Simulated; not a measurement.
# Zone-centre vibrations of LaAs

LaAs, hexagonal, space group P6₃/mmc (No. 194), with a = 5.146 Å and c = 6.072 Å. Zone-centre modes computed with PBEsol from force constants that density-functional perturbation theory gave on 3 × 3 × 2 wavevectors (a plane-wave cutoff of 420 eV and 9 × 9 × 8 k-points), at the computed lattice constants. Each line is drawn with a width of 4 cm⁻¹, chosen for the plot; the lines are those of transverse modes, and the longitudinal ones of polar modes lie higher.

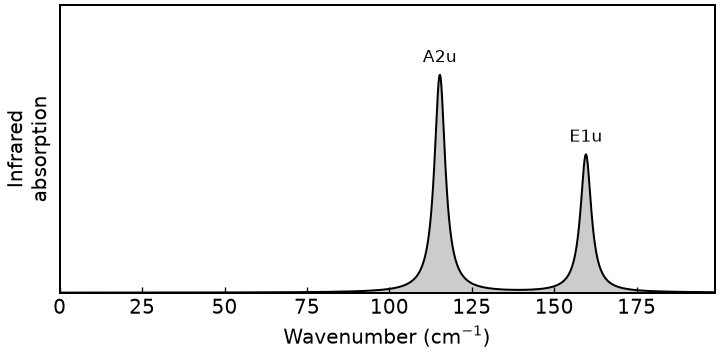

## Read from the plot

1. At which wavenumber is the strongest infrared line?
2. How many lines does the infrared spectrum show, counting those above 3 % of the strongest?

## Answers

1. 115.3 cm⁻¹.
2. Two, although there are 9 optical modes at the zone centre.

```
frequency (cm⁻¹)  modes  infrared (strongest = 100)
            74.9      2                           0
           102.6      1                           0
           115.3      1                         100
           148.7      1                           0
           156.7      2                           0
           159.6      2                          63
```

The structure was drawn up for calculations; no measured crystal of this kind stands behind it.

The run (DFPT phonons, PBEsol, LaAs, 4 atoms, k-mesh 9×9×8, cutoff 420 eV, q-mesh 3×3×2) took 17 min on 4 threads of Arm Neoverse V1, shared host.
